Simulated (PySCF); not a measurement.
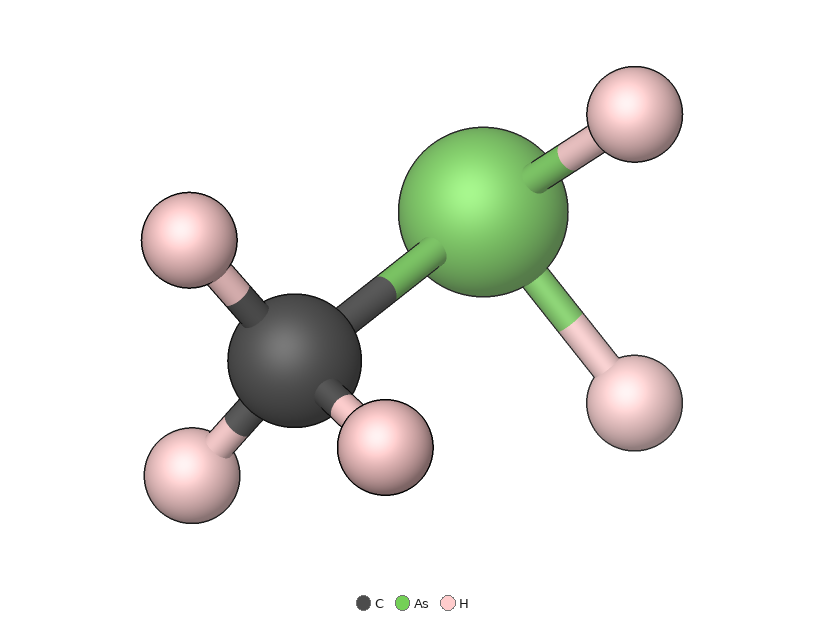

Computed geometry: PBE0-D3(BJ)/def2-SVP optimisation. No frequency run is at hand to confirm it as a minimum.

Give the structural formula.

SMILES: C[AsH2]

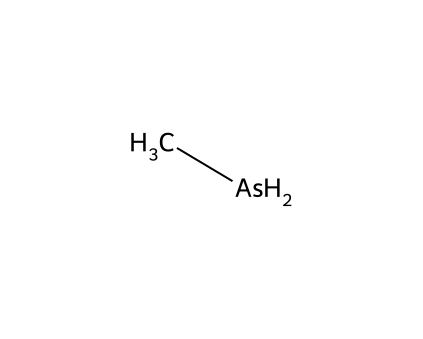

Run time: the PBE0-D3(BJ)/def2-SVP geometry optimisation behind this (7 atoms in its input) needed 4.1 s of wall time on one thread of AMD EPYC 9B45, with a peak memory of 0.3 GiB. The host was shared with other jobs.
